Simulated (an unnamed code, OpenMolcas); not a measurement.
## Exact exchange and the HOMO–LUMO gap of C2H3AlF2

C2H3AlF2 has 8 atoms, charge 0, and is taken as a singlet. As SMILES, `C=[CH][Al]([F])[F]`. The shape is that of a PBE0-D4/def2-TZVP optimisation.

The HOMO–LUMO gap y, in eV, basis def2-SVP; a is the functional's share of exact exchange. Programs: unnamed code, OpenMolcas 26.06.

| functional | program | a | y (eV) |
| --- | --- | --- | --- |
| TPSS | OpenMolcas | 0 | 5.39 |
| r2SCAN | unnamed code | 0 | 5.66 |
| B3LYP | unnamed code | 0.2 | ? |
| PBE0 | unnamed code | 0.25 | 7.31 |
| r2SCAN0 | unnamed code | 0.25 | 7.58 |
| BHLYP | unnamed code | 0.5 | 9.20 |

Task: Fit y = c + s·a to the known rows and predict B3LYP.

Result: 
1. Means of the 5 rows: a = 0.2000, y = 7.028.
2. Σ(Δa)² = 0.175, Σ(Δa·Δy) = 1.2945, so the slope is 1.2945/0.175 = 7.3971.
3. Intercept: 7.028 − (7.3971) × 0.2000 = 5.549. The largest residual of the fit is 0.18.
4. B3LYP: 5.549 + (7.3971) × 0.2 = 7.03 eV.

The run gave 6.82 eV, so the prediction is off by +0.21 eV, about the largest residual. Exact exchange lowers occupied levels and raises empty ones. The rows mix families of semi-local functionals, which the line can't see.

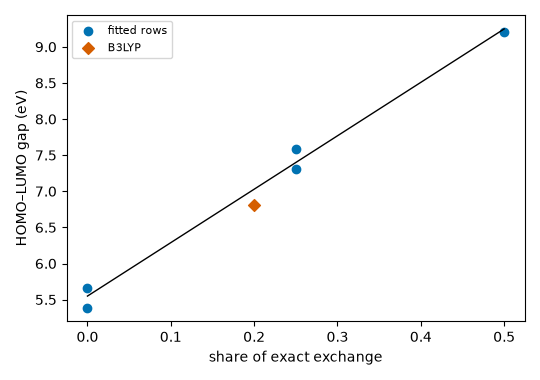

The fitted line, with the withheld row.

Wall times with 8 atoms in the input: unnamed code (5 runs), 2.8 to 5.1 s each on one thread of AMD EPYC 9R45 (Zen 5). The hosts were shared, and the unnamed code was a development build.
